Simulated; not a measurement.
# Si_i (4-fold void) (+3) in a 54-atom cell of SiC (F-43m)

Wanted: the geometry of Si_i (4-fold void) at charge +3 in SiC (F-43m), and the states that it brings. We take a cell of 54 host atoms with 1 Si put in.

Program: an electronic-structure code. Level of theory: plane-wave PAW DFT, r2SCAN; relaxation and single points of a defect supercell at fixed charge in a uniform background. Results are calculated unless marked as measured.

## 1. Set-up

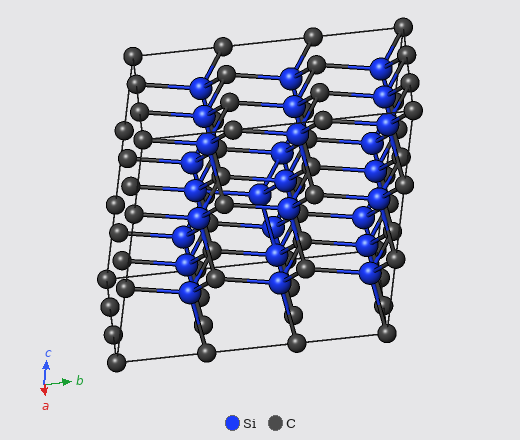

The cell as given, slightly off an axis (silicon blue, carbon dark grey). Bonds to atoms that aren't drawn are left out. Some periodic images of atoms are drawn too.

The cell holds 55 atoms: 28 Si and 27 C. Its edges and angles: a = 9.242 Å, b = 9.242 Å, c = 9.242 Å, α = 60.0°, β = 60.0°, γ = 60.0°. It derives from SiC (space group F-43m). Nearest the centre at fractional (0.250, 0.917, 0.250): Si55 at 0.00 Å, Si21 at 1.89 Å, Si3 at 1.89 Å, Si19 at 1.89 Å, Si33 at 1.89 Å, C4 at 2.18 Å, C20 at 2.18 Å, C2 at 2.18 Å. The cell carries charge +3.

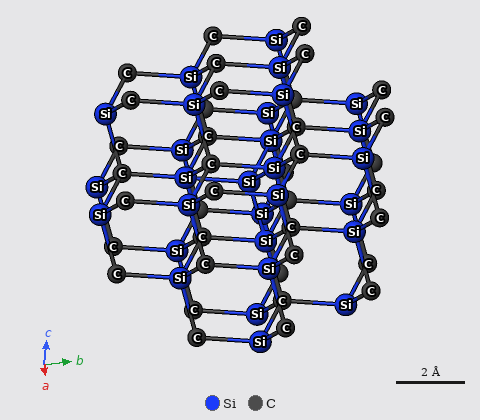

The atoms within 5 Å of the centre.

As a file:

```xyz
55
Lattice="0.0000 6.5349 6.5349 6.5349 0.0000 6.5349 6.5349 6.5349 0.0000" Properties=species:S:1:pos:R:3 pbc="T T T"
Si    0.0000    0.0000    0.0000
C     1.0891    1.0891    1.0891
Si    2.1783    2.1783    0.0000
C     3.2674    3.2674    1.0891
Si    4.3566    4.3566    0.0000
C     5.4457    5.4457    1.0891
Si    2.1783    0.0000    2.1783
C     3.2674    1.0891    3.2674
Si    4.3566    2.1783    2.1783
C     5.4457    3.2674    3.2674
Si    6.5349    4.3566    2.1783
C     7.6240    5.4457    3.2674
Si    4.3566    0.0000    4.3566
C     5.4457    1.0891    5.4457
Si    6.5349    2.1783    4.3566
C     7.6240    3.2674    5.4457
Si    8.7132    4.3566    4.3566
C     9.8023    5.4457    5.4457
Si    0.0000    2.1783    2.1783
C     1.0891    3.2674    3.2674
Si    2.1783    4.3566    2.1783
C     3.2674    5.4457    3.2674
Si    4.3566    6.5349    2.1783
C     5.4457    7.6240    3.2674
Si    2.1783    2.1783    4.3566
C     3.2674    3.2674    5.4457
Si    4.3566    4.3566    4.3566
C     5.4457    5.4457    5.4457
Si    6.5349    6.5349    4.3566
C     7.6240    7.6240    5.4457
Si    4.3566    2.1783    6.5349
C     5.4457    3.2674    7.6240
Si    6.5349    4.3566    6.5349
C     7.6240    5.4457    7.6240
Si    8.7132    6.5349    6.5349
C     9.8023    7.6240    7.6240
Si    0.0000    4.3566    4.3566
C     1.0891    5.4457    5.4457
Si    2.1783    6.5349    4.3566
C     3.2674    7.6240    5.4457
Si    4.3566    8.7132    4.3566
C     5.4457    9.8023    5.4457
Si    2.1783    4.3566    6.5349
C     3.2674    5.4457    7.6240
Si    4.3566    6.5349    6.5349
C     5.4457    7.6240    7.6240
Si    6.5349    8.7132    6.5349
C     7.6240    9.8023    7.6240
Si    4.3566    4.3566    8.7132
C     5.4457    5.4457    9.8023
Si    6.5349    6.5349    8.7132
C     7.6240    7.6240    9.8023
Si    8.7132    8.7132    8.7132
C     9.8023    9.8023    9.8023
Si    7.6240    3.2674    7.6240
```

Screening for the image-charge correction: ε∞ = 7.06, ε0 = 10.43, computed on the host (DFPT, PBEsol, on the r2SCAN cell), and a cell off the functional's own equilibrium shifts the ionic part.

The cell's shortest repeat is 9.2 Å.

The run is spin-polarised, with the moment locked to 1 μB.

## 2. Relaxing the atoms, r2SCAN

Each atom starts 0.05 Å or so off its site in a random direction: a symmetric start keeps its symmetry, and would miss off-centre moves and Jahn–Teller distortions. Forces are taken on a 2×2×2 shifted mesh. The cell holds 3 electrons fewer than the neutral one, with a uniform background that keeps it neutral on the whole. The electron count is odd, so at least one spin is unpaired; this run locks the moment at 1 μB.

Input file qp3_M1.relax/input.yaml:

```yaml
crystal:
  lattice:
    - [0.0, 2.17829624, 2.17829624]
    - [2.17829624, 0.0, 2.17829624]
    - [2.17829624, 2.17829624, 0.0]
  atoms:
    - { symbol: Si, position: [0.0, 0.0, 0.0] }
    - { symbol: C, position: [0.25, 0.25, 0.25] }
  supercell: [3, 3, 3]
  defects: [{ interstitial: { symbol: Si, position: [0.25, 0.916667, 0.25] } }]
total_charge: 3
basis:
  ecutwfc: 500
  xc_grid: 2
hamiltonian:
  xc: r2scan
  pseudopotentials: { kind: paw, paw: { folder: soft_1 } }
kpoints:
  mp_grid: { grid: [2, 2, 2], shift: [0.5, 0.5, 0.5] }
magnetization:
  spin_polarized: true
  initial_magnetization: 1
  spin_locking: { lock_magnetization: hard }
scf:
  occupations: { method: fixed }
  max_iter: 100
output:
  forces: true
  charged_corrections: { epsilon: 7.06, static_epsilon: 10.43 }
relax:
  f_tol: 0.02
  max_steps: 80
  random_displacement: { amplitude: 0.05, seed: 4356 }
checkpoint:
  write: "../qp3_M1.relax.run"
  compress: false
  write_wavefunctions: true
  write_every: 100000
```

Started as:

```console
$ dft run input.yaml --threads 4 --pin off --max-ram 7536MiB --backend cpu --events-out ev --progress --plain --runs-dir out
```

Numbers of over 12 decimals in the logs are rounded to 6 here.

Log:

```text
[... repeated set-up lines and file paths are left out, and long positions are rounded to six places ...]
Warning: This run holds its total moment fixed (magnetization.spin_locking.lock_magnetization: hard) and mixes its density by anderson or broyden (scf.mixing.algorithm, typed or taken by auto). [...]
Engine: dft, aarch64-unknown-linux-gnu
Pseudopotentials: kind: paw
Pseudopotential: Si, paw, valence charge 4, recommended cutoff 500 eV (meta_gga), soft_1/Si.paw
Pseudopotential: C, paw, valence charge 4, recommended cutoff 500 eV (meta_gga), soft_1/C.paw
Functional definition: r2SCAN
  parameter k0 = 0.174
  parameter k1 = 0.065
  parameter a1 = 4.9479
  exchange = r2scan_x(k0 = k0, k1 = k1, a1 = a1)
  correlation = r2scan_c
Crystal: 55 atoms, lattice volume = 558.142 Å³
Basis set: ecut = 500 eV, 14163 PW (Γ), exchange–correlation on 144×144×144 points (8 copies of the dense FFT grid, shifted against one another)
Bands: 164, of which v1, the nominal top of the filled ones, is band 109 counted from 1 (108 counted from 0)
Symmetry: 1 space group operations
k-points: 4 of 8 (time reversal used)
Non-local potential: Si, projectors of the file, l = 0: 2, l = 1: 2, l = 2: 1
Non-local potential: C, projectors of the file, l = 0: 2, l = 1: 2, l = 2: 1
PAW form: soft (Blöchl's): semilocal exchange-correlation on the pseudo side does not see the compensation charge
PAW frozen core: Si, regenerated for the run's functional (the file was generated under x = pbe(κ = 0.804, μ = 0.219515), c = pbe(β = 0.066725))
PAW frozen core: C, regenerated for the run's functional (the file was generated under x = pbe(κ = 0.804, μ = 0.219515), c = pbe(β = 0.066725))
PAW one-centre angular grid: Si, 302 points (default); XC on 160 Gauss nodes
PAW one-centre angular grid: C, 302 points (default); XC on 219 of its mesh's 2255 points in the sphere
Initial density: superposition of atomic densities (chi_scale 0.1, normalization cell)
Starting moments: Σ|m| = 1 μB on 55 of 55 sites
Initial wavefunctions: pseudopotential atomic-orbital guess
Functional: x = r2scan, c = r2scan; τ floored in thin density (d = 2e-4 eV/Å³)
SCF iter   1: F=—  HF=-24759.538139 eV  |F-HF|=—  |Δ(HF+E_count)|=         —  Δρ=7.41e-2 (↑7.40e-2 ↓7.41e-2)  dr2=1.53e2  dr2_τ=3.75e0  dr2_m=3.63e-2  M=1.000 μB ∫|m|=1.002 μB  β_m=1.20  ethr=3.10e-3  ⟨swp⟩=5.9  Hψ=4601  notcnv=0  defer=421
preconditioner: auto → Resta (q_TF=auto, 2.331 Å⁻¹)  ε∞=3.9  [insulator: Δε(μ)=1.552 eV  Ē_g=13.618 eV  n_scr=112 (ndim 8)  ℏωp=23.2 eV  f_vac=0.000  ε∞_Penn≈3.9]
spin=Collinear: Resta preconditioning applied to the charge; magnetization (m = ρ↑ − ρ↓) channel mixes plain (no charge-response kernel on spin).
SCF iter   2: F=—  HF=-24728.962012 eV  |F-HF|=—  |Δ(HF+E_count)|=    3.06e1  Δρ=4.31e-2 (↑4.31e-2 ↓4.30e-2)  dr2=5.04e1  dr2_τ=2.09e-1  dr2_m=6.49e-4  M=1.000 μB ∫|m|=1.083 μB  β_m=1.20  ethr=3.10e-3  ⟨swp⟩=3.0  Hψ=2301  notcnv=0  defer=419  κ⁻¹=1.0e0(r=1)
SCF iter   3: F=—  HF=-24719.150847 eV  |F-HF|=—  |Δ(HF+E_count)|=    9.81e0  Δρ=1.62e-2 (↑1.62e-2 ↓1.62e-2)  dr2=4.35e0  dr2_τ=1.85e-2  dr2_m=7.76e-4  M=1.000 μB ∫|m|=1.118 μB  β_m=1.20  ethr=3.10e-3  ⟨swp⟩=3.0  Hψ=2065  notcnv=0  defer=419  κ⁻¹=6.0e-2(r=2)
SCF iter   4: F=—  HF=-24719.482817 eV  |F-HF|=—  |Δ(HF+E_count)|=   3.32e-1  Δρ=1.06e-2 (↑1.06e-2 ↓1.06e-2)  dr2=1.52e0  dr2_τ=7.65e-3  dr2_m=1.82e-4  M=1.000 μB ∫|m|=1.098 μB  β_m=1.20  ethr=2.00e-3  ⟨swp⟩=3.0  Hψ=1836  notcnv=0  defer=427  κ⁻¹=4.3e-3(r=3)
SCF iter   5: F=—  HF=-24719.708144 eV  |F-HF|=—  |Δ(HF+E_count)|=   2.25e-1  Δρ=1.71e-3 (↑1.58e-3 ↓1.71e-3)  dr2=7.10e-2  dr2_τ=4.56e-4  dr2_m=4.10e-4  M=1.000 μB ∫|m|=1.079 μB  β_m=1.20  ethr=6.99e-4  ⟨swp⟩=3.6  Hψ=1802  notcnv=0  defer=428  κ⁻¹=1.2e-4(r=4)
SCF iter   6: F=—  HF=-24719.708201 eV  |F-HF|=—  |Δ(HF+E_count)|=   5.74e-5  Δρ=7.15e-4 (↑7.15e-4 ↓7.10e-4)  dr2=1.05e-2  dr2_τ=1.17e-4  dr2_m=2.18e-4  M=1.000 μB ∫|m|=1.086 μB  β_m=1.20  ethr=3.27e-5  ⟨swp⟩=3.2  Hψ=1753  notcnv=0  defer=428  κ⁻¹=7.5e-5(r=5)
SCF iter   7: F=—  HF=-24719.710602 eV  |F-HF|=—  |Δ(HF+E_count)|=   2.40e-3  Δρ=4.04e-4 (↑3.97e-4 ↓4.04e-4)  dr2=2.18e-3  dr2_τ=1.33e-5  dr2_m=7.99e-6  M=1.000 μB ∫|m|=1.084 μB  β_m=1.20  ethr=4.86e-6  ⟨swp⟩=3.2  Hψ=1522  notcnv=0  defer=428  κ⁻¹=8.1e-6(r=6)
SCF iter   8: F=—  HF=-24719.710841 eV  |F-HF|=—  |Δ(HF+E_count)|=   2.39e-4  Δρ=2.49e-4 (↑2.40e-4 ↓2.49e-4)  dr2=7.17e-4  dr2_τ=5.51e-6  dr2_m=5.63e-6  M=1.000 μB ∫|m|=1.083 μB  β_m=1.20  ethr=1.00e-6  ⟨swp⟩=1.9  Hψ=1505  notcnv=0  defer=428  κ⁻¹=4.3e-6(r=7)
SCF iter   9: F=—  HF=-24719.711224 eV  |F-HF|=—  |Δ(HF+E_count)|=   3.83e-4  Δρ=3.99e-5 (↑3.90e-5 ↓3.99e-5)  dr2=2.82e-5  dr2_τ=1.86e-7  dr2_m=8.40e-7  M=1.000 μB ∫|m|=1.083 μB  β_m=1.20  ethr=3.30e-7  ⟨swp⟩=2.5  Hψ=1967  notcnv=0  defer=428  κ⁻¹=2.7e-7(r=8)
SCF iter  10: F=—  HF=-24719.711233 eV  |F-HF|=—  |Δ(HF+E_count)|=   8.73e-6  Δρ=2.03e-5 (↑2.03e-5 ↓1.98e-5)  dr2=7.85e-6  dr2_τ=3.31e-8  dr2_m=4.81e-8  M=1.000 μB ∫|m|=1.083 μB  β_m=1.20  ethr=4.61e-9  ⟨swp⟩=4.0  Hψ=3746  notcnv=0  κ⁻¹=1.4e-7(r=8)
SCF iter  11: F=—  HF=-24719.711231 eV  |F-HF|=—  |Δ(HF+E_count)|=   2.11e-6  Δρ=9.04e-6 (↑8.97e-6 ↓9.04e-6)  dr2=1.20e-6  dr2_τ=1.01e-8  dr2_m=4.50e-8  M=1.000 μB ∫|m|=1.083 μB  β_m=1.20  ethr=3.62e-9  ⟨swp⟩=3.5  Hψ=3194  notcnv=0  κ⁻¹=3.2e-7(r=8)
SCF iter  12: F=-24719.711231 eV  HF=-24719.711231 eV  |F-HF|=1.16e-7  |Δ(HF+E_count)|=   1.49e-7  Δρ=4.68e-6 (↑4.68e-6 ↓4.47e-6)  dr2=3.39e-7  dr2_τ=2.10e-9  dr2_m=3.01e-9  M=1.000 μB ∫|m|=1.083 μB  ethr=5.51e-10  ⟨swp⟩=3.0  Hψ=3051  notcnv=0
SCF 1 converged in 12 iterations: F = -24719.711231 eV  dr2 = 3.39e-7
  greatest PAW one-centre occupation: 0.882 electrons in one spin orbital (limit 2), on the Si atom at site 54 (counted from 0), in its partial waves of l = 0
relax step   1: F+E_penalty+E_count = -24719.71123090 eV  Δ(F+E_penalty+E_count) = +0.000e0 eV  max|allowed force component| = 9.918e0 eV/Å  Δτ_max = 0.0000 Å  (12 SCF iters, dr2 threshold 1.00e-5 eV, accepted)
[... the SCF cycles and remarks between the steps are left out from here to the last step ...]
relax step   2: F+E_penalty+E_count = -24727.05225644 eV  Δ(F+E_penalty+E_count) = -7.341e0 eV  max|allowed force component| = 3.241e0 eV/Å  Δτ_max = 0.1957 Å  (8 SCF iters, dr2 threshold 1.00e-4 eV, accepted)
relax step   3: F+E_penalty+E_count = -24728.18313447 eV  Δ(F+E_penalty+E_count) = -1.131e0 eV  max|allowed force component| = 8.624e-1 eV/Å  Δτ_max = 0.2000 Å  (8 SCF iters, dr2 threshold 1.00e-4 eV, accepted)
[...]
relax step  16: F+E_penalty+E_count = -24731.12997858 eV  Δ(F+E_penalty+E_count) = -3.028e-3 eV  max|allowed force component| = 7.191e-2 eV/Å  Δτ_max = 0.0097 Å  (7 SCF iters, dr2 threshold 2.33e-6 eV, accepted)
relax step  17: F+E_penalty+E_count = -24731.13052407 eV  Δ(F+E_penalty+E_count) = -5.455e-4 eV  max|allowed force component| = 4.047e-2 eV/Å  Δτ_max = 0.0041 Å  (6 SCF iters, dr2 threshold 7.16e-7 eV, accepted)
SCF iter   1: F=—  HF=-24731.131063 eV  |F-HF|=—  |Δ(HF+E_count)|=         —  Δρ=7.02e-5 (↑6.79e-5 ↓7.02e-5)  dr2=1.25e-4  dr2_τ=9.06e-6  dr2_m=1.31e-7  M=1.000 μB ∫|m|=1.050 μB  β_m=1.20  ethr=8.29e-7  ⟨swp⟩=5.0  Hψ=2615  notcnv=0  defer=427
SCF iter   2: F=—  HF=-24731.131074 eV  |F-HF|=—  |Δ(HF+E_count)|=   1.16e-5  Δρ=4.97e-5 (↑4.93e-5 ↓4.97e-5)  dr2=5.74e-5  dr2_τ=8.59e-8  dr2_m=5.92e-9  M=1.000 μB ∫|m|=1.050 μB  β_m=1.20  ethr=5.74e-8  ⟨swp⟩=2.5  Hψ=1764  notcnv=0  defer=403  κ⁻¹=1.0e0(r=1)
SCF iter   3: F=—  HF=-24731.130837 eV  |F-HF|=—  |Δ(HF+E_count)|=   2.38e-4  Δρ=2.04e-5 (↑2.03e-5 ↓2.04e-5)  dr2=9.57e-6  dr2_τ=3.00e-8  dr2_m=4.61e-9  M=1.000 μB ∫|m|=1.050 μB  β_m=1.20  ethr=2.64e-8  ⟨swp⟩=2.2  Hψ=1492  notcnv=0  defer=396  κ⁻¹=1.3e-1(r=2)
SCF iter   4: F=—  HF=-24731.130836 eV  |F-HF|=—  |Δ(HF+E_count)|=   6.87e-7  Δρ=9.27e-6 (↑9.27e-6 ↓9.17e-6)  dr2=2.57e-6  dr2_τ=7.02e-9  dr2_m=2.65e-10  M=1.000 μB ∫|m|=1.050 μB  β_m=1.20  ethr=4.41e-9  ⟨swp⟩=2.2  Hψ=1688  notcnv=0  defer=396  κ⁻¹=1.2e-2(r=3)
SCF iter   5: F=—  HF=-24731.130836 eV  |F-HF|=—  |Δ(HF+E_count)|=   1.40e-9  Δρ=2.91e-6 (↑2.81e-6 ↓2.91e-6)  dr2=1.79e-7  dr2_τ=7.02e-10  dr2_m=5.35e-10  M=1.000 μB ∫|m|=1.050 μB  β_m=1.20  ethr=1.19e-9  ⟨swp⟩=2.5  Hψ=1705  notcnv=0  defer=396  κ⁻¹=1.1e-3(r=4)
SCF iter   6: F=-24731.130836 eV  HF=-24731.130836 eV  |F-HF|=3.10e-9  |Δ(HF+E_count)|=   3.49e-8  Δρ=1.56e-6 (↑1.52e-6 ↓1.56e-6)  dr2=5.06e-8  dr2_τ=1.82e-10  dr2_m=1.83e-10  M=1.000 μB ∫|m|=1.050 μB  ethr=4.61e-11  ⟨swp⟩=4.0  Hψ=3638  notcnv=0
SCF 18 converged in 6 iterations: F = -24731.130836 eV  dr2 = 5.06e-8
relax step  18: F+E_penalty+E_count = -24731.13083599 eV  Δ(F+E_penalty+E_count) = -3.119e-4 eV  max|allowed force component| = 3.749e-3 eV/Å  Δτ_max = 0.0017 Å  (6 SCF iters, accepted)
NSCF: frozen V_eff on 4 k-points
the band table was solved once a step of the walk had ended and its energy, with any forces and stress, was formed, with the checks that follow a solve (7895 applications of the Hamiltonian). They found nothing against the state; [...]
iter 1 solved again at ethr=2.34e-11 eV; its pass at ethr=3.10e-3 eV (dr2=5.07e-8 eV) is discarded
SCF iter   1: F=—  HF=-24731.130836 eV  |F-HF|=—  |Δ(HF+E_count)|=         —  Δρ=1.56e-6 (↑1.52e-6 ↓1.56e-6)  dr2=5.07e-8  dr2_τ=1.82e-10  dr2_m=1.83e-10  M=1.000 μB ∫|m|=1.050 μB  β_m=1.20  ethr=2.34e-11  ⟨swp⟩=1.0  Hψ=3656  notcnv=0
SCF iter   2: F=-24731.130836 eV  HF=-24731.130836 eV  |F-HF|=1.87e-9  |Δ(HF+E_count)|=   1.85e-9  Δρ=1.12e-6 (↑1.12e-6 ↓1.11e-6)  dr2=2.57e-8  dr2_τ=9.53e-11  dr2_m=3.81e-12  M=1.000 μB ∫|m|=1.050 μB  ethr=2.34e-11  ⟨swp⟩=3.0  Hψ=2710  notcnv=0
SCF 19 converged in 2 iterations: F = -24731.130836 eV  dr2 = 2.57e-8
NSCF: frozen V_eff on 4 k-points
the band table was solved once a step of the walk had ended and its energy, with any forces and stress, was formed, with the checks that follow a solve (4978 applications of the Hamiltonian). They found nothing against the state; [...]
SCF converged after 2 iterations
Stability not checked: this state was not tested for a lower state beside it, because the mixer in use, unlike msr1, does not test its closes by its own steps (another_mixer; see scf.mixing.algorithm and scf.lower_state_search)
Magnetization: 1.0000 μB (109.0000 up, 108.0000 down)
Absolute magnetization: 1.0545 μB (∫|ρ↑−ρ↓|, with the PAW one-centre terms)
Spin contamination: 0.0013 ħ² per cell (⟨S²⟩ above its minimum at these occupations)
Per-site moments (μB) at R_I (Å): [(0.0066903, 0.747222), (0.00406967, 0.757335), (0.00551331, 0.748081), [... 52 left out ...]
Free energy (F): -24731.130836 eV
Harris-Foulkes:  -24731.130836 eV  (|F-HF|=1.87e-9)
Internal energy: -24731.130836 eV  (E = F + TS)
E sigma→0 (E₀):  -24731.130836 eV
Fermi energy:    11.796885 (↑ 11.948206, ↓ 9.517407) eV
--- Per-component energies (eV) ---
  E_band       = 728.532186
  E_kinetic    = 3628.639658
  E_local      = -2552.893456  (includes V_loc(G=0)·N_el)
  E_nonlocal   = 1199.877205
  E_hartree    = 878.500951
  E_xc         = -2768.092058
  E_vxc        = -3199.530438  (∫ρ·V_xc dr)
  E_paw        = -17254.377091  (= ΣΔE_a)
  E_vpaw       = -253.171150  (= ΣTr[D̂ρ^β])
  E_aug_tail   = 0.000408  (compensation charges beyond the density's cutoff)
  E_vtau       = 148.607967  (kinetic-family band-sum trace: ∫τ·v_τ [+ j·A + Jᵃ·Aᵃ] dr)
  E_ewald      = -7859.977430
  E_core_change = -2.809022  (= ΣΔE_core)
  E_smearing   = -0.000000  (= −TS)
  E_closure    = -0.000000  (closes the sum)
  E_deformation_potential = 55.585864  (in the stress; not in F)
  Σ components = -24731.130836   (vs F -24731.130836, Δ=0.00e0)
--- Forces (eV/Å), atoms counted from 1 ---
  atom   1  Si     0.00155701     0.00115958    -0.00129338
  atom   2  C      0.00052949    -0.00023767     0.00046883
  atom   3  Si    -0.00030965    -0.00384983    -0.00183632
  atom   4  C      0.00143234    -0.00001060     0.00030420
  [... 11 atoms left out ...]
  atom  16  C      0.00048471     0.00086357    -0.00032564
  [... 2 atoms left out ...]
  atom  19  Si     0.00060914    -0.00335820    -0.00135546
  atom  20  C      0.00068302    -0.00023791     0.00169250
  atom  21  Si    -0.00116541     0.00144330     0.00068566
  [... 11 atoms left out ...]
  atom  33  Si     0.00053296    -0.00214743    -0.00149779
  atom  34  C      0.00062620     0.00153175     0.00018518
  [... 20 atoms left out ...]
  atom  55  Si    -0.00107388     0.00242832     0.00056750
  max |Σ_I F_I| component: 5.48e-3 eV/Å
--- Charged-cell corrections in eV (Makov–Payne, q = +3.000 e, ε = 10.430) ---
  F (periodic)     = -24731.130836  (uncorrected; the corrections below are reported, never added to it)
  E_corr1          = +2.179406  (monopole, q²α_M/2εL)
  F Makov-Payne    = -24728.951430  (F + E_corr1; no measured alignment; for a localised charge, not one spread in a band: unchecked)
  no potential alignment in this run, which stands beside a crystal: run the host's input off dft write-host-input, and read the two finished runs by dft place-levels (neither reads a slab, a wire or a sheet, whose cell leaves a vacuum)
--- Band table (eV; the first three rows and the last of 8) ---
  k-point 0 ↑: bands = ["-7.4913", "-5.9097", "-5.1547", "-4.9624", [... 156 left out ...] "18.4511", "18.4513", "18.5907", "18.6370"]
  k-point 1 ↑: bands = ["-7.4347", "-5.8969", "-5.5244", "-5.1804", [... 156 left out ...] "18.2337", "18.2691", "18.3088", "18.3938"]
  [... further k-points left out ...]
--- Relaxed structure (18 steps of the walk, 17 accepted, 0 SCFs on fresh bases) ---
  F+E_penalty+E_count = -24731.13083599 eV   max|allowed force component| = 3.749e-3 eV/Å
  atoms:
    - { symbol: Si, position: [-0.013820, 0.017960, -0.014033] }
    - { symbol: C, position: [0.086901, 0.078661, 0.086691] }
    - { symbol: Si, position: [-0.013358, 0.016565, 0.349141] }
    - { symbol: C, position: [0.085676, 0.086795, 0.419347] }
    [... 11 atoms left out ...]
    - { symbol: C, position: [0.086903, 0.754142, 0.411207] }
    [... 2 atoms left out ...]
    - { symbol: Si, position: [0.349359, 0.016554, -0.013567] }
    - { symbol: C, position: [0.419549, 0.086793, 0.085474] }
    - { symbol: Si, position: [0.335099, 0.002358, 0.334905] }
    [... 11 atoms left out ...]
    - { symbol: Si, position: [0.349347, 0.653880, 0.349115] }
    - { symbol: C, position: [0.419548, 0.752923, 0.419343] }
    [... 20 atoms left out ...]
    - { symbol: Si, position: [0.168076, 0.835353, 0.167886] }
```

Wall time 13 min (4 threads of Arm Neoverse V2, shared host); peak memory 3.2 GiB; 48 min of CPU time.

(Part 1 of 2 ends here.)

[Logs are printed without paths, hosts, clocks, repeated set-up lines and the standing remarks that a program may print on its own settings, such as how far it seeks lower states.]

[Hosts, paths, dates, database ids (printed as entryN), source tags and the programs' standing remarks are cut or masked in the printed files.]

[A defect's name tells the site on which it was built; relaxed atoms can leave that site.]

[For some hosts the program warned that the k-mesh of the response run may be too coarse for force constants and the static dielectric constant; such warnings are not shown here.]
